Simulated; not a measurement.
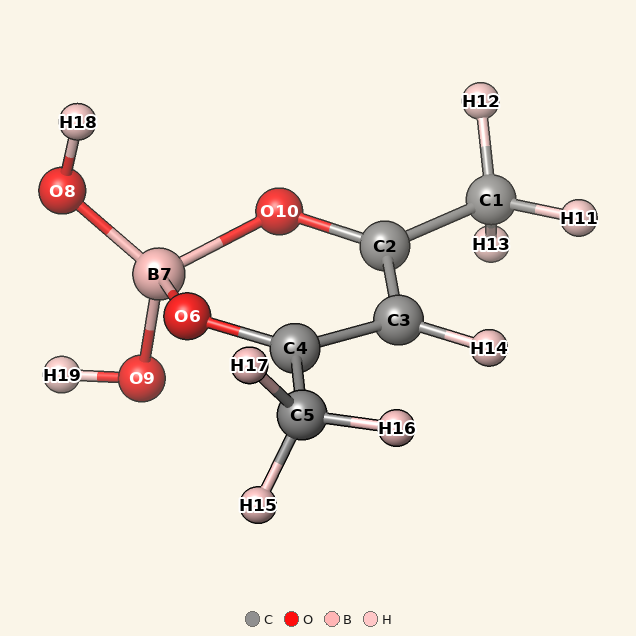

Depth is shown by fading: the farther an atom, the more it takes the colour of the background. The geometry was computed by an optimisation with PBE-D4/def2-SVP. No frequency run is at hand to confirm it as a minimum.

> How is the 6-membered ring C2–C3–C4–O6–B7–O10 puckered?

It is an envelope (sofa) (Cremer–Pople θ = 63°, folded into 0 to 90°). The Cremer–Pople amplitude Q is 0.31 Å.

> Give the torsion angles round the ring, beginning with the bond from its second to its third atom.

6°, 16°, −31°, 32°, −16°, −6°.

The calculation behind this (19 atoms in its input) needed 74 s of wall time on one NVIDIA H100 GPU, with 5 threads of AMD EPYC 7R13. The host and GPU were shared, so the time is rough. The program was a development build.
